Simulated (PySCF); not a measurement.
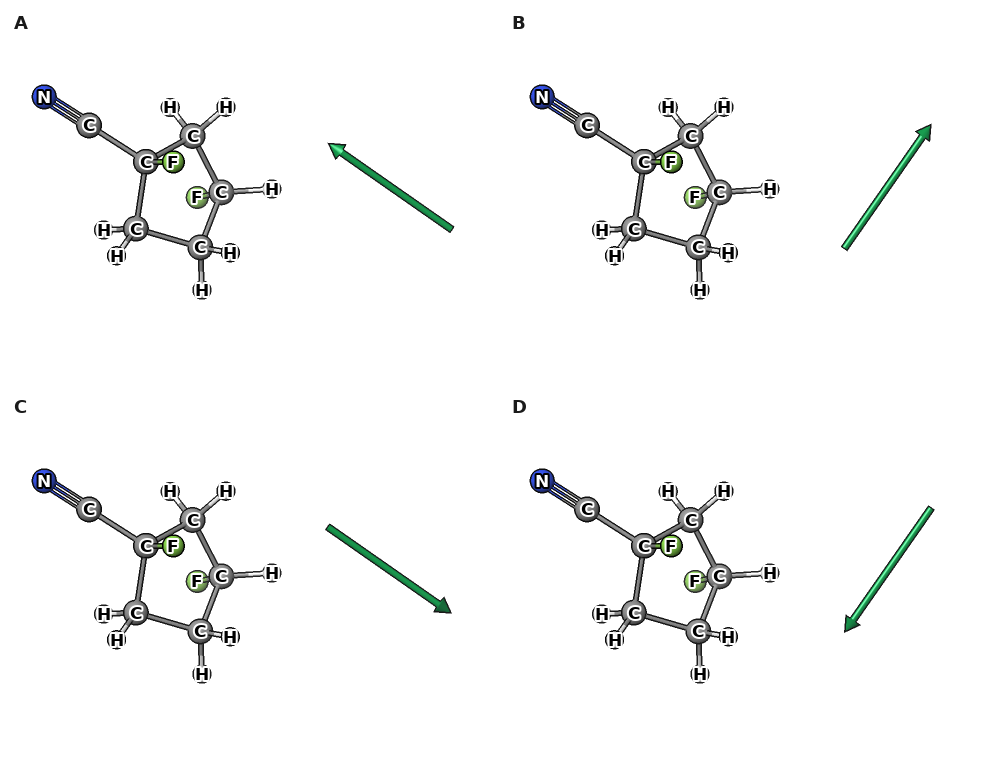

The same molecule four times, each with an arrow. Computed geometry: PBE0-D3(BJ)/def2-SVP optimisation. No frequency run is at hand to confirm it as a minimum. Method: CAM-B3LYP/def2-SVPD, gas phase (PySCF 2.14.0).

Which arrow points along the dipole moment, from the negative to the positive end?

Answer. C. The dipole moment is 3.84 D.

The TDDFT CAM-B3LYP/def2-SVPD run behind this (16 atoms in its input) took 2.4 min on one thread of Arm Neoverse N1, with a peak memory of 1.2 GiB. The host was shared with other jobs.
